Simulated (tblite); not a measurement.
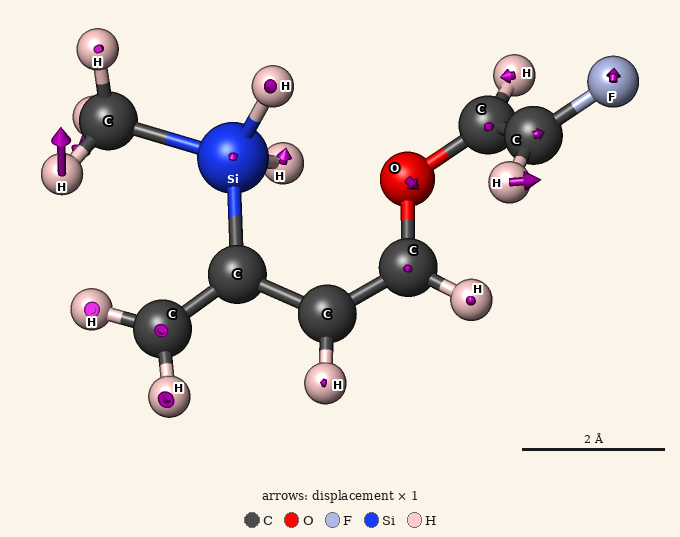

This is a relaxation of C7H11FOSi. The starting structure is drawn; purple arrows show the displacements, at their true length. The two geometries are superimposed by the best rigid fit.

A ball-and-stick model, seen at a tilt.

Computed with GFN2-xTB geometry optimisation, gas phase (tblite). 

Which element moves most?

Answer. Hydrogen: up to 0.83 Å, against 0.23 Å for oxygen.

What did the optimiser do to the structure, and how much energy did it gain?

Answer. An H atom moves most after the best rigid fit: 0.83 Å. Largest moves by element: H 0.83 Å, O 0.23 Å, F 0.21 Å, C 0.21 Å, Si 0.10 Å. Some distances before and after: O–Si 2.564 → 2.728 Å, C–Si 1.831 → 1.899 Å, C–H 1.131 → 1.085 Å, C–O 1.385 → 1.346 Å. Bond angles that change, for instance: O–C–H 123.4° → 111.6°, O–C–C 116.2° → 127.7°, F–C–H 119.4° → 112.3°. Among other motions, groups turn about C–Si by about 50°, C–O by about 20°. Over 99 geometry steps the energy falls by 0.662 eV.

The GFN2-xTB geometry optimisation behind this (21 atoms in its input) needed 2 s of wall time on one thread of Intel Xeon at 2.7 GHz, with a peak memory of 0.18 GiB. The host was shared with other jobs, which can slow a run.
